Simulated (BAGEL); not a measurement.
# BF2 (SMILES F[B]F): UHF/3-21G (density fitting with qzvpp-jkfit)

What is the electronic atomisation energy of BF2 at UHF/3-21G (density fitting with qzvpp-jkfit)? 

The calculation is run with BAGEL 1.2.2.

13 further runs of the same task are left out: 13 set aside as unsound or not needed.

## 1. Starting point

BF2: 3 atoms, total charge 0, spin state doublet. As SMILES, `F[B]F`. Geometry: relaxed at PBE0-D4/def2-TZVP.

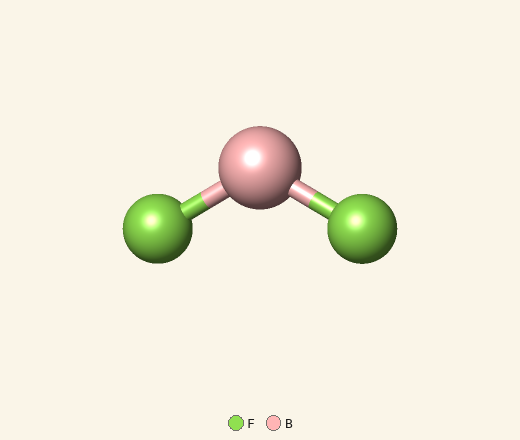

The structure, seen from a chosen angle (fluorine green, boron pink).

## 2. The energy at UHF/3-21G (density fitting with qzvpp-jkfit)

File hf.json:

```json
{ "bagel" : [

{
  "title" : "molecule",
  "basis" : "3-21g",
  "df_basis" : "qzvpp-jkfit",
  "angstrom" : true,
  "geometry" : [
    { "atom" : "F", "xyz" : [    0.513100,   -1.044300,    0.160000 ] },
    { "atom" : "B", "xyz" : [    0.279000,    0.240500,    0.181300 ] },
    { "atom" : "F", "xyz" : [   -0.802900,    0.738900,   -0.354600 ] }
  ]
},
{
  "title" : "uhf",
  "nopen" : 1
},
{
  "title" : "print",
  "file" : "orbitals.molden",
  "orbitals" : true
}

]}
```

On the command line:

```
$ BAGEL_NUM_THREADS=1 BAGEL hf.json > hf.out
```

Log:

```text
* using 1 threads per process

  ===============================================================
  ===============================================================

  *** Geometry ***

  { "atom" : "F", "xyz" : [      0.969618,     -1.973441,      0.302356 ] },
  { "atom" : "B", "xyz" : [      0.527234,      0.454479,      0.342607 ] },
  { "atom" : "F", "xyz" : [     -1.517261,      1.396319,     -0.670097 ] },

  Number of auxiliary basis functions:      229

  Since a DF basis is specified, we compute 2- and 3-index integrals:
    o Being stored without compression. Storage requirement is 0.001 GB

  Number of basis functions:       27
  Number of electrons      :       23

    * METHOD: MOLECULE                             0.03

  *** Open-shell HF ***

  === Nuclear Repulsion ===
    55.3022842978

      * DIIS with orbital gradients will be used.

  === UHF iteration (3-21g) ===
      0       -222.27641959          0.09336669           0.00
      1       -222.37318655          0.05606442           0.00
      2       -222.39872674          0.03159912           0.00
      3       -222.40972956          0.00155707           0.00
      4       -222.41009834          0.00029592           0.00
      5       -222.41012085          0.00008101           0.00
      6       -222.41012469          0.00002725           0.00
      7       -222.41012522          0.00000643           0.00
      8       -222.41012524          0.00000098           0.00
      9       -222.41012525          0.00000040           0.00
     10       -222.41012525          0.00000016           0.00
     11       -222.41012525          0.00000007           0.00
     12       -222.41012525          0.00000003           0.00
     13       -222.41012525          0.00000001           0.00
    * SCF iteration converged.

    * S^2 (UHF) is 0.7525

    * Permanent dipole moment:
           (   -0.212926,    -0.197411,    -0.139930) a.u.

    * METHOD: UHF                                  0.09

    * METHOD: PRINT                                0.00

  ===============================================================
```

Run time: 0.62 s. Hardware: 1 thread of AMD EPYC 9R14 (Zen 4), shared host; peak memory 0.08 GiB.

## 3. The B atom

File input.json:

```json
{ "bagel": [

{
  "title": "molecule",
  "basis": "3-21g",
  "df_basis": "qzvpp-jkfit",
  "angstrom": true,
  "geometry": [
    { "atom": "B", "xyz": [       0.000000,       0.000000,       0.000000 ] }
  ]
},

{
  "title": "uhf",
  "nopen": 1
},

{
  "title": "print",
  "file": "orbitals.molden",
  "orbitals": true
}

]}
```

Run the same way, it converges to -24.38978 Eh (log not shown).

## 4. The F atom at the same level

File input.json:

```json
{ "bagel" : [

{
  "title" : "molecule",
  "basis" : "3-21g",
  "df_basis" : "qzvpp-jkfit",
  "angstrom" : "true",
  "geometry" : [
    { "atom" : "F", "xyz" : [       0.000000,       0.000000,       0.000000 ] }
  ]
},

{
  "title" : "uhf",
  "nopen" : 1
},

{
  "title" : "print",
  "file" : "orbitals.molden",
  "orbitals" : "true"
}

]}
```

Run the same way, it converges to -98.84494 Eh (log not shown).

## 5. What came out

At UHF/3-21G (density fitting with qzvpp-jkfit):

```
                     quantity          value
       molecule: total energy  -222.41013 Eh
      molecule: dipole moment         0.82 D
               molecule: ⟨S²⟩          0.752
         B atom: total energy   -24.38978 Eh
        B atom: dipole moment         0.00 D
                 B atom: ⟨S²⟩          0.750
         F atom: total energy   -98.84494 Eh
        F atom: dipole moment         0.00 D
                 F atom: ⟨S²⟩          0.750
electronic atomisation energy       8.993 eV
```

In words: Taking the molecule apart into free atoms costs 8.99 eV (207 kcal/mol), before zero-point energy and without spin-orbit coupling. Hartree–Fock lacks the correlation of the bonding pairs, which as a rule makes this value much too low; in minimal bases other errors can mask that. The basis has no polarisation functions, which makes bonds too weak.
